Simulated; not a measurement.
**BH₃ (triplet): trial inputs and their diagnosis at distance B1–H4 = 1.039 Å**

2 inputs are run for BH₃ (triplet) as typed; the log has to tell whether the result can be used and what must change.

Program: an electronic-structure code, Gaussian basis. Level of theory: the settings change from run to run. These are calculated values, not measurements.

18 further runs of the same task are left out: 14 that didn't finish, 4 set aside as unsound or not needed.

## (1) The geometry

The geometry derives from a PBE0/def2-TZVP stationary point (not a proven minimum). One bond is set to the value named and the two fragments are kept rigid.

4 atoms, charge 0, spin multiplicity 3.

Atoms are counted from 1 here; the program's logs count them from 0.

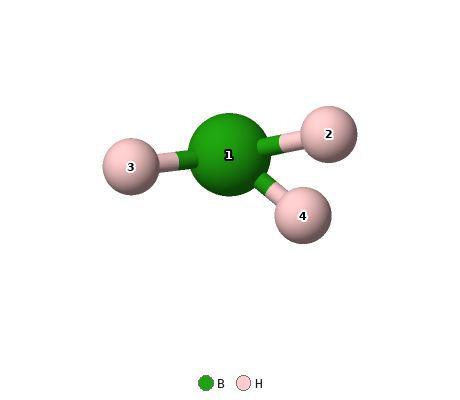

The geometry (boron green, hydrogen pink); atoms are numbered from 1 in the order of the file.

## (2) Attempt 1

in.yaml reads:

```yaml
crystal:
  periodic: [false, false, false]
  atoms:
    - {symbol: B, position_ang: [-0.109022, -0.007410, 0.074178]}
    - {symbol: H, position_ang: [0.317288, 0.531668, -1.006761]}
    - {symbol: H, position_ang: [0.615357, -0.007466, 1.013748]}
    - {symbol: H, position_ang: [0.236704, -0.444725, -0.802606]}
basis:
  gaussian: {orbitals: cc-pVDZ}
magnetization: {spin_polarized: false, initial_magnetization: 2}
correlation: {method: fic_mrcisd_q, electrons: all, active_space: {window: {electrons: 2, orbitals: 6}, states: [{multiplicity: 3, weights: [0.5, 0.5, 0.5, 1]}]}}
scf: {lower_state_search: full}
nroots: 3
```

The run is started by

```sh
$ dft run in.yaml --threads 1 --pin off --events-out ev --progress --plain --max-ram 2393MiB
```

The log of the run:

```text
Error: YAML parse error: error: line 13 column 1: unknown field `nroots`, expected one of crystal, accuracy, basis, kpoints, hamiltonian, magnetization, projection, total_charge, correlation, batch, efield, external_charges, scf, relax, neb, saddle, md, ramp, phonons, dielectric, real_time, elastic, magnetic_configurations, gw, evaluate, workflow, output, checkpoint, execution
  --> <input>:13:1
   |
11 | correlation: {method: fic_mrcisd_q, electrons: all, active_space:…
12 | scf: {lower_state_search: full}
13 | nroots: 3
   | ^ unknown field `nroots`, expected one of crystal, accuracy, basis, kpoints, hamiltonian, magnetization, projection, total_charge, correlation, batch, efield, external_charges, scf, relax, neb, saddle, md, ramp, phonons, dielectric, real_time, elastic, magnetic_configurations, gw, evaluate, workflow, output, checkpoint, execution
```

It took 0.03 s on 1 thread of Arm Neoverse V2, shared host.

What is wrong: The run was refused. The input holds a key that the program doesn't read here. To mend it, remove it or spell it as the reference does.

## (3) Attempt 2

in.yaml reads:

```yaml
crystal:
  periodic: [false, false, false]
  atoms:
    - {symbol: B, position_ang: [-0.109022, -0.007410, 0.074178]}
    - {symbol: H, position_ang: [0.317288, 0.531668, -1.006761]}
    - {symbol: H, position_ang: [0.615357, -0.007466, 1.013748]}
    - {symbol: H, position_ang: [0.236704, -0.444725, -0.802606]}
basis:
  gaussian: {orbitals: cc-pVDZ}
magnetization: {spin_polarized: false, initial_magnetization: 2}
correlation: {active_space: {window: {electrons: 4, orbitals: 4}, states: [{multiplicity: 3, weights: [1, 1]}], root: 5}}
accuracy: high
```

Same command.

The log of the run:

```text
Error: the active space averages no state 5, counted from zero
```

Run time: 0.03 s. Hardware: 1 thread of Arm Neoverse V2, shared host.

What is wrong: The run was refused. The root asked for lies beyond the states averaged. To mend it, average more states or name a lower root.

## (4) How the runs ended

| attempt | level | ended | cause | time |
| --- | --- | --- | --- | --- |
| 1 | MRCISD+Q(2,6)/cc-pVDZ | refused | the input holds a key that the program doesn't read here | 0.03 s |
| 2 | CASSCF(4,4)/cc-pVDZ | refused | the root asked for lies beyond the states averaged | 0.03 s |

2 refused.
